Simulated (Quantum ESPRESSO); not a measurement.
# AlN(11-20): a series in the number of layers, part 4 of 13

Aim: how the results for AlN(11-20) change with the number of layers.

Quantum ESPRESSO 7.5; plane-wave DFT, PBE, GBRV ultrasoft pseudopotentials.

So far. Step 2 (Variable-cell relaxation of the reference):  The last row is no step: it is a fresh SCF in the final cell with a new plane-wave basis, -0 meV from the row before. Step 4 (Relaxing the ions, 3 layers): The relaxation lowers the energy by 120 meV an atom.

## (5) Self-consistent run, 3 layers

A run with the dipole correction and no field is the reference.

m0.f0.in reads:

```
&control
  prefix = 'm0.f0'
  outdir = './out'
  pseudo_dir = './pseudo'
  calculation = 'scf'
  tprnfor = .true.
  tefield = .true.
  dipfield = .true.
/
&system
  ibrav = 0
  nat = 12
  ntyp = 2
  ecutwfc = 40
  ecutrho = 200
  occupations = 'fixed'
  edir = 3
  emaxpos = 0.97
  eopreg = 0.04
  eamp = 0.0
  nbnd = 28
/
&electrons
  conv_thr = 1e-09
  mixing_beta = 0.4
  electron_maxstep = 120
  mixing_mode = 'plain'
/
ATOMIC_SPECIES
  Al  26.9815  al_pbe_v1.uspp.F.UPF
  N   14.0070  n_pbe_v1.2.uspp.F.UPF
CELL_PARAMETERS angstrom
  5.42440360500000 0.00000000000000 0.00000000000000
  0.00000000000000 5.02318495200000 0.00000000000000
  0.00000000000000 0.00000000000000 19.14118165613099
ATOMIC_POSITIONS crystal
  Al  0.364229957500 0.016628446200 0.426720414200
  Al  0.635770042500 0.516628446200 0.426720414200
  N   0.330451927100 0.372350642300 0.418293556700
  N   0.669548072900 0.872350642300 0.418293556700
  Al  0.835701436200 -0.007327106700 0.500000000000
  Al  0.164298563800 0.492672893300 0.500000000000
  N   0.832359754600 0.375368929700 0.500000000000
  N   0.167640245400 0.875368929700 0.500000000000
  Al  0.364229957500 0.016628446200 0.573279585800
  Al  0.635770042500 0.516628446200 0.573279585800
  N   0.330451927100 0.372350642300 0.581706443300
  N   0.669548072900 0.872350642300 0.581706443300
K_POINTS automatic
  4 4 1 0 0 0
```

Command:

```
$ OMP_NUM_THREADS=1 mpirun -n 4 pw.x -nk 1 -in m0.f0.in > m0.f0.out
```

Output:

```text
[banner, memory and clock lines left out]
Program PWSCF v.7.5 starts
[citation notice left out]

[...]
bravais-lattice index     =            0
     lattice parameter (alat)  =      10.2506  a.u.
     unit-cell volume          =    3519.6259 (a.u.)^3
     number of atoms/cell      =           12
     number of atomic types    =            2
     number of electrons       =        48.00
     number of Kohn-Sham states=           28
     kinetic-energy cutoff     =      40.0000  Ry
     charge density cutoff     =     200.0000  Ry
     scf convergence threshold =      1.0E-09
     mixing beta               =       0.4000
     number of iterations used =            8  plain     mixing
     Exchange-correlation= SLA  PW   PBE  PBE
                           (   1   4   3   4   0   0   0)

[...]
PseudoPot. # 1 for Al read from file:
     ./pseudo/al_pbe_v1.uspp.F.UPF
     Pseudo is Ultrasoft + core correction, Zval =  3.0
     Generated by new atomic code, or converted to UPF format
     Using radial grid of  893 points,  3 beta functions with:
                l(1) =   0
                l(2) =   1
                l(3) =   2
     Q(r) pseudized with  8 coefficients,  rinner =    0.900   0.900   0.900
                                                       0.900   0.900

     PseudoPot. # 2 for N  read from file:
     ./pseudo/n_pbe_v1.2.uspp.F.UPF
     Pseudo is Ultrasoft + core correction, Zval =  5.0
     Generated by new atomic code, or converted to UPF format
     Using radial grid of  729 points,  4 beta functions with:
                l(1) =   0
                l(2) =   0
                l(3) =   1
                l(4) =   1
     Q(r) pseudized with  8 coefficients,  rinner =    0.900   0.900   0.900

     atomic species   valence    mass     pseudopotential
     Al                3.00    26.98150     Al( 1.00)
     N                 5.00    14.00700     N ( 1.00)

     No symmetry found

[...]
number of k points=    10
[...]
Dense  grid:   168083 G-vectors     FFT dimensions: (  48,  45, 180)

     Smooth grid:   120263 G-vectors     FFT dimensions: (  45,  40, 150)

     Initial potential from superposition of free atoms

     starting charge      47.9852, renormalised to      48.0000

     negative rho (up, down):  4.070E-04 0.000E+00

     Adding external electric field

     Computed dipole along edir(3) :
        Dipole               -0.0000 Ry au,         -0.0000 Debye
        Dipole field         -0.0000 Ry au,

        Potential amp.        0.0000 Ry
        Total length         34.7247 bohr

     Starting wfcs are   48 randomized atomic wfcs

     per-process dynamical memory:    55.6 Mb

     Self-consistent Calculation

     iteration #  1     ecut=    40.00 Ry     beta= 0.40
     Davidson diagonalization with overlap
     ethr =  1.00E-02,  avg # of iterations =  2.1

     negative rho (up, down):  4.420E-04 0.000E+00

     Adding external electric field

     Computed dipole along edir(3) :
        Dipole               -0.0001 Ry au,         -0.0002 Debye
        Dipole field         -0.0000 Ry au,

        Potential amp.        0.0000 Ry
        Total length         34.7247 bohr

     total energy              =    -160.62779106 Ry
     estimated scf accuracy    <       4.86110165 Ry

     iteration #  2     ecut=    40.00 Ry     beta= 0.40
[...]
negative rho (up, down):  6.315E-04 0.000E+00

[...]
Dipole               -0.0002 Ry au,         -0.0005 Debye
[...]
total energy              =    -161.72422812 Ry
     estimated scf accuracy    <       0.21931044 Ry

     iteration #  3     ecut=    40.00 Ry     beta= 0.40
[...]
negative rho (up, down):  8.162E-04 0.000E+00

[...]
Dipole               -0.0003 Ry au,         -0.0008 Debye
[...]
total energy              =    -161.72510386 Ry
     estimated scf accuracy    <       0.05912649 Ry

     iteration #  4     ecut=    40.00 Ry     beta= 0.40
[...]
negative rho (up, down):  9.632E-04 0.000E+00

[...]
Dipole                0.0002 Ry au,          0.0005 Debye
[...]
total energy              =    -161.73207747 Ry
     estimated scf accuracy    <       0.00974664 Ry

     iteration #  5     ecut=    40.00 Ry     beta= 0.40
[...]
negative rho (up, down):  9.998E-04 0.000E+00

[...]
Dipole               -0.0002 Ry au,         -0.0004 Debye
[...]
total energy              =    -161.73226536 Ry
     estimated scf accuracy    <       0.00100045 Ry

     iteration #  6     ecut=    40.00 Ry     beta= 0.40
[...]
negative rho (up, down):  1.031E-03 0.000E+00

[...]
Dipole                0.0002 Ry au,          0.0004 Debye
[...]
total energy              =    -161.73263606 Ry
     estimated scf accuracy    <       0.00038479 Ry

[...]
iteration # 12     ecut=    40.00 Ry     beta= 0.40
[...]
negative rho (up, down):  1.075E-03 0.000E+00

[...]
Dipole                0.0000 Ry au,          0.0000 Debye
[...]
total energy              =    -161.73271199 Ry
     estimated scf accuracy    <       0.00000004 Ry

     iteration # 13     ecut=    40.00 Ry     beta= 0.40
[...]
negative rho (up, down):  1.076E-03 0.000E+00

[...]
Dipole               -0.0000 Ry au,         -0.0000 Debye
[...]
total energy              =    -161.73271201 Ry
     estimated scf accuracy    <          5.9E-09 Ry

     iteration # 14     ecut=    40.00 Ry     beta= 0.40
[...]
negative rho (up, down):  1.076E-03 0.000E+00

[...]
Dipole               -0.0000 Ry au,         -0.0000 Debye
[...]
total energy              =    -161.73271200 Ry
     estimated scf accuracy    <          1.6E-09 Ry

     iteration # 15     ecut=    40.00 Ry     beta= 0.40
[...]
negative rho (up, down):  1.077E-03 0.000E+00

[...]
Dipole                0.0000 Ry au,          0.0000 Debye
[...]
End of self-consistent calculation

          k = 0.0000 0.0000 0.0000 ( 15031 PWs)   bands (ev):

   -17.2723 -15.7795 -15.4495 -15.0681 -14.9929 -14.5078  -8.0526  -7.5053
    -6.4961  -6.0267  -6.0125  -5.7923  -5.5966  -5.5383  -4.8661  -4.8457
    -4.0069  -4.0059  -3.8210  -3.4776  -3.0948  -2.8728  -2.7469  -2.2182
    -0.1952   0.9460   1.4659   2.3632

          k = 0.0000 0.2700 0.0000 ( 15053 PWs)   bands (ev):

   -17.0635 -15.9403 -15.3164 -15.1343 -15.0891 -14.6483  -7.7066  -7.5049
    -7.0713  -6.5955  -6.1379  -6.0685  -5.2460  -4.6566  -4.5961  -4.5472
    -4.0897  -3.9817  -3.8777  -3.5340  -3.0965  -3.0157  -2.7019  -2.3261
     0.5114   0.7802   1.6182   2.2254

[...]
highest occupied, lowest unoccupied level (ev):    -2.2182   -0.1952

!    total energy              =    -161.73271201 Ry
     estimated scf accuracy    <          1.5E-11 Ry

     The total energy is the sum of the following terms:
     one-electron contribution =   -1065.54374507 Ry
     hartree contribution      =     546.70957030 Ry
     xc contribution           =     -58.71959906 Ry
     ewald contribution        =     415.82106182 Ry
     electric field correction =       0.00000000 Ry

     convergence has been achieved in  15 iterations

     negative rho (up, down):  1.077E-03 0.000E+00

     Forces acting on atoms (cartesian axes, Ry/au):

     atom    1 type  1   force =    -0.00001167   -0.00009024    0.00000532
     atom    2 type  1   force =     0.00000266    0.00005724    0.00001106
     atom    3 type  2   force =     0.00001017    0.00000604    0.00000969
     atom    4 type  2   force =    -0.00000262    0.00004659    0.00000221
     atom    5 type  1   force =    -0.00000487   -0.00016929   -0.00000001
     atom    6 type  1   force =     0.00000553    0.00002163    0.00000007
     atom    7 type  2   force =    -0.00002575    0.00002798   -0.00000003
     atom    8 type  2   force =     0.00002843    0.00008047   -0.00000003
     atom    9 type  1   force =    -0.00001175   -0.00009012   -0.00000529
     atom   10 type  1   force =     0.00000257    0.00005712   -0.00001101
     atom   11 type  2   force =     0.00001005    0.00000600   -0.00000983
     atom   12 type  2   force =    -0.00000275    0.00004658   -0.00000216

     Total force =     0.000257     Total SCF correction =     0.000003

[...]
```

Wall time 38 s (4 MPI ranks of Arm Neoverse V1, shared host); peak memory 0.51 GiB.

Numbers from this step:

| Quantity | Value |
| --- | --- |
| dipole along the normal | 0 e·Å |
| conduction bottom, on the run's zero | -0.1952 eV |
| gap by band count | 2.023 eV |

## (6) Electrostatic potential, 3 layers

plot_num = 11 writes the bare and Hartree potential, from which vacuum levels or, in a crystal, the mean potential are read.

m0.f0.pot.in reads:

```
&inputpp
  prefix = 'm0.f0'
  outdir = './out'
  filplot = 'm0.f0.pot.dat'
  plot_num = 11
/
```

Command:

```
$ OMP_NUM_THREADS=1 mpirun -n 4 pp.x -in m0.f0.pot.in > m0.f0.pot.out
```

Output:

```text
[banner, memory and clock lines left out]
Program POST-PROC v.7.5 starts

          URL

     ./out/m0.f0.save/

     IMPORTANT: XC functional enforced from input :
     Exchange-correlation= PBE
                           (   1   4   3   4   0   0   0)
     Any further DFT definition will be discarded
     Please, verify this is what you really want

     negative rho (up, down):  1.077E-03 0.000E+00

     Adding external electric field

     Computed dipole along edir(3) :
        Dipole                0.0000 Ry au,          0.0000 Debye
        Dipole field          0.0000 Ry au,

        Potential amp.       -0.0000 Ry
        Total length         34.7247 bohr

     Calling punch_plot, plot_num =  11

     Adding external electric field

     Computed dipole along edir(3) :
        Dipole                0.0000 Ry au,          0.0000 Debye
        Dipole field          0.0000 Ry au,

        Potential amp.       -0.0000 Ry
        Total length         34.7247 bohr

     Writing data to file  m0.f0.pot.dat
     Message from routine chdens:
     namelist plot not found or invalid, exiting
```

Run time: 1 s. Hardware: 4 MPI ranks; peak memory 0.09 GiB.

This step gave:

| Quantity | Value |
| --- | --- |
| slope of the potential above | 5.05e-5 eV/Å |
| upper vacuum line continued to the top atoms, over the valence top | 5.359 eV |
| slope of the potential below | -2.35e-5 eV/Å |
| lower vacuum line continued to the bottom atoms, over the valence top | 5.359 eV |
| vacuum level at the upper face over the valence top of the mesh | 5.359 eV |
| vacuum level at the lower face over the valence top of the mesh | 5.359 eV |

Electrostatic potential energy of an electron, with the sawtooth; zero at the highest filled level of the SCF mesh. Potential energy, planar mean against z:

```tsv
z (Å)	potential energy, planar mean (eV)
0	5.36
1	5.36
2	5.36
3	5.36
4	5.36
5	5.35
6	5.27
7	3.92
8	-9.88
9	-3.85
10	-5.63
11	-9.87
12	3.21
13	5.23
14	5.35
15	5.36
16	5.36
17	5.36
18	5.36
19	5.36
```

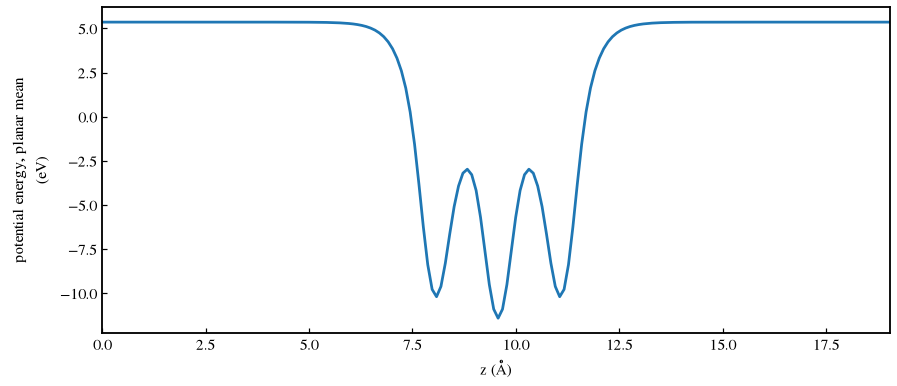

Potential energy, planar mean against z.

## (7) Self-consistent run, 3 layers: field 0.1 V/Å

The same atoms in a field; the change of the dipole measures the screening.

m0.f1.in, as its differences from the input of step 5:

```diff
@@ -1,3 +1,3 @@
 &control
-  prefix = 'm0.f0'
+  prefix = 'm0.f1'
   outdir = './out'
@@ -19,3 +19,3 @@
   eopreg = 0.04
-  eamp = 0.0
+  eamp = 0.00194469
   nbnd = 28
@@ -27,2 +27,3 @@
   mixing_mode = 'plain'
+  startingpot = 'file'
 /
```

Command:

```
$ cp -r out/m0.f0.save out/m0.f1.save
$ OMP_NUM_THREADS=1 mpirun -n 4 pw.x -nk 1 -in m0.f1.in > m0.f1.out
```

Output:

```text
[banner, memory and clock lines left out]
Program PWSCF v.7.5 starts
[citation notice left out]

[...]
bravais-lattice index     =            0
     lattice parameter (alat)  =      10.2506  a.u.
     unit-cell volume          =    3519.6259 (a.u.)^3
     number of atoms/cell      =           12
     number of atomic types    =            2
     number of electrons       =        48.00
     number of Kohn-Sham states=           28
     kinetic-energy cutoff     =      40.0000  Ry
     charge density cutoff     =     200.0000  Ry
     scf convergence threshold =      1.0E-09
     mixing beta               =       0.4000
     number of iterations used =            8  plain     mixing
     Exchange-correlation= SLA  PW   PBE  PBE
                           (   1   4   3   4   0   0   0)

[...]
PseudoPot. # 1 for Al read from file:
     ./pseudo/al_pbe_v1.uspp.F.UPF
     Pseudo is Ultrasoft + core correction, Zval =  3.0
     Generated by new atomic code, or converted to UPF format
     Using radial grid of  893 points,  3 beta functions with:
                l(1) =   0
                l(2) =   1
                l(3) =   2
     Q(r) pseudized with  8 coefficients,  rinner =    0.900   0.900   0.900
                                                       0.900   0.900

     PseudoPot. # 2 for N  read from file:
     ./pseudo/n_pbe_v1.2.uspp.F.UPF
     Pseudo is Ultrasoft + core correction, Zval =  5.0
     Generated by new atomic code, or converted to UPF format
     Using radial grid of  729 points,  4 beta functions with:
                l(1) =   0
                l(2) =   0
                l(3) =   1
                l(4) =   1
     Q(r) pseudized with  8 coefficients,  rinner =    0.900   0.900   0.900

     atomic species   valence    mass     pseudopotential
     Al                3.00    26.98150     Al( 1.00)
     N                 5.00    14.00700     N ( 1.00)

     No symmetry found

[...]
number of k points=    10
[...]
Dense  grid:   168083 G-vectors     FFT dimensions: (  48,  45, 180)

     Smooth grid:   120263 G-vectors     FFT dimensions: (  45,  40, 150)

     The initial density is read from file :
     ./out/m0.f1.save/charge-density

     negative rho (up, down):  1.077E-03 0.000E+00

     Adding external electric field

     Computed dipole along edir(3) :
        Dipole                0.0000 Ry au,          0.0000 Debye
        Dipole field          0.0000 Ry au,

        E field amplitude [Ha a.u.]:  1.9447E-03
        Potential amp.        0.1351 Ry
        Total length         34.7247 bohr

     Starting wfcs are   48 randomized atomic wfcs

     per-process dynamical memory:    55.5 Mb

     Self-consistent Calculation

     iteration #  1     ecut=    40.00 Ry     beta= 0.40
     Davidson diagonalization with overlap
     ethr =  1.00E-05,  avg # of iterations = 10.9

     negative rho (up, down):  1.075E-03 0.000E+00

     Adding external electric field

     Computed dipole along edir(3) :
        Dipole                0.2220 Ry au,          0.5643 Debye
        Dipole field          0.0008 Ry au,

        E field amplitude [Ha a.u.]:  1.9447E-03
        Potential amp.        0.0800 Ry
        Total length         34.7247 bohr

     total energy              =    -161.73128623 Ry
     estimated scf accuracy    <       0.00408546 Ry

     iteration #  2     ecut=    40.00 Ry     beta= 0.40
[...]
negative rho (up, down):  1.075E-03 0.000E+00

[...]
Dipole                0.1326 Ry au,          0.3372 Debye
[...]
E field amplitude [Ha a.u.]:  1.9447E-03
[...]
total energy              =    -161.73251443 Ry
     estimated scf accuracy    <       0.00322516 Ry

     iteration #  3     ecut=    40.00 Ry     beta= 0.40
[...]
negative rho (up, down):  1.076E-03 0.000E+00

[...]
Dipole                0.1249 Ry au,          0.3175 Debye
[...]
E field amplitude [Ha a.u.]:  1.9447E-03
[...]
total energy              =    -161.73294484 Ry
     estimated scf accuracy    <       0.00003460 Ry

     iteration #  4     ecut=    40.00 Ry     beta= 0.40
[...]
negative rho (up, down):  1.076E-03 0.000E+00

[...]
Dipole                0.1284 Ry au,          0.3264 Debye
[...]
E field amplitude [Ha a.u.]:  1.9447E-03
[...]
total energy              =    -161.73297459 Ry
     estimated scf accuracy    <       0.00004136 Ry

     iteration #  5     ecut=    40.00 Ry     beta= 0.40
[...]
negative rho (up, down):  1.076E-03 0.000E+00

[...]
Dipole                0.1369 Ry au,          0.3481 Debye
[...]
E field amplitude [Ha a.u.]:  1.9447E-03
[...]
total energy              =    -161.73296774 Ry
     estimated scf accuracy    <       0.00001529 Ry

     iteration #  6     ecut=    40.00 Ry     beta= 0.40
[...]
negative rho (up, down):  1.076E-03 0.000E+00

[...]
Dipole                0.1342 Ry au,          0.3411 Debye
[...]
E field amplitude [Ha a.u.]:  1.9447E-03
[...]
total energy              =    -161.73297244 Ry
     estimated scf accuracy    <       0.00000797 Ry

     iteration #  7     ecut=    40.00 Ry     beta= 0.40
[...]
negative rho (up, down):  1.076E-03 0.000E+00

[...]
Dipole                0.1340 Ry au,          0.3406 Debye
[...]
E field amplitude [Ha a.u.]:  1.9447E-03
[...]
total energy              =    -161.73297346 Ry
     estimated scf accuracy    <       0.00000013 Ry

     iteration #  8     ecut=    40.00 Ry     beta= 0.40
[...]
negative rho (up, down):  1.076E-03 0.000E+00

[...]
Dipole                0.1346 Ry au,          0.3420 Debye
[...]
E field amplitude [Ha a.u.]:  1.9447E-03
[...]
total energy              =    -161.73297353 Ry
     estimated scf accuracy    <       0.00000014 Ry

     iteration #  9     ecut=    40.00 Ry     beta= 0.40
[...]
negative rho (up, down):  1.076E-03 0.000E+00

[...]
Dipole                0.1344 Ry au,          0.3415 Debye
[...]
E field amplitude [Ha a.u.]:  1.9447E-03
[...]
End of self-consistent calculation

          k = 0.0000 0.0000 0.0000 ( 15031 PWs)   bands (ev):

   -17.2587 -15.7658 -15.4368 -15.0532 -14.9806 -14.4926  -8.0390  -7.4917
    -6.4825  -6.0131  -5.9988  -5.7790  -5.5829  -5.5248  -4.8520  -4.8316
    -3.9932  -3.9930  -3.8070  -3.4635  -3.0809  -2.8623  -2.7297  -2.2038
    -0.1835   0.9586   1.4741   2.3766

          k = 0.0000 0.2700 0.0000 ( 15053 PWs)   bands (ev):

   -17.0499 -15.9266 -15.3045 -15.1220 -15.0734 -14.6332  -7.6930  -7.4913
    -7.0581  -6.5813  -6.1244  -6.0549  -5.2323  -4.6447  -4.5805  -4.5337
    -4.0770  -3.9679  -3.8632  -3.5201  -3.0837  -3.0021  -2.6868  -2.3116
     0.5215   0.7926   1.6307   2.2397

[...]
highest occupied, lowest unoccupied level (ev):    -2.2038   -0.1835

!    total energy              =    -161.73297356 Ry
     estimated scf accuracy    <          9.3E-10 Ry

     The total energy is the sum of the following terms:
     one-electron contribution =   -1065.54154427 Ry
     hartree contribution      =     546.70746455 Ry
     xc contribution           =     -58.71949749 Ry
     ewald contribution        =     415.82106182 Ry
     electric field correction =      -0.00045817 Ry

     convergence has been achieved in   9 iterations

     negative rho (up, down):  1.076E-03 0.000E+00

     Forces acting on atoms (cartesian axes, Ry/au):

     atom    1 type  1   force =    -0.00034317   -0.00025059    0.00177187
     atom    2 type  1   force =     0.00033413   -0.00010290    0.00177765
     atom    3 type  2   force =     0.00008708   -0.00009811   -0.00193598
     atom    4 type  2   force =    -0.00007961   -0.00005761   -0.00194338
     atom    5 type  1   force =    -0.00000249   -0.00016665    0.00172290
     atom    6 type  1   force =     0.00000314    0.00002421    0.00172297
     atom    7 type  2   force =    -0.00002544    0.00002708   -0.00138984
     atom    8 type  2   force =     0.00002790    0.00007948   -0.00138989
     atom    9 type  1   force =     0.00031272    0.00006644    0.00178692
     atom   10 type  1   force =    -0.00032173    0.00021364    0.00178122
     atom   11 type  2   force =    -0.00006883    0.00011226   -0.00195603
     atom   12 type  2   force =     0.00007632    0.00015274   -0.00194841

     Total force =     0.006187     Total SCF correction =     0.000089

[...]
```

Run time: 28 s. Hardware: 4 MPI ranks; peak memory 0.51 GiB.

This step gave:

| Quantity | Value |
| --- | --- |
| free energy | -2200.4892 eV |
| dipole along the normal | 0.07110 e·Å |
| valence top, on the run's zero | -2.204 eV |
| conduction bottom, on the run's zero | -0.1835 eV |
| gap by band count | 2.020 eV |

(Continued in part 5 of 13.)

[Logs are printed without paths, hosts, clocks, repeated set-up lines and the standing remarks that a program may print on its own settings, such as how far it seeks lower states.]

[Hosts, paths, dates, database ids (printed as entryN), source tags and the programs' standing remarks are cut or masked in the printed files.]

[Maps of the electrostatic potential energy from the unnamed code leave out the sawtooth potential of an applied field or a dipole correction, so their vacuum need not be flat; planar profiles and work functions include it.]
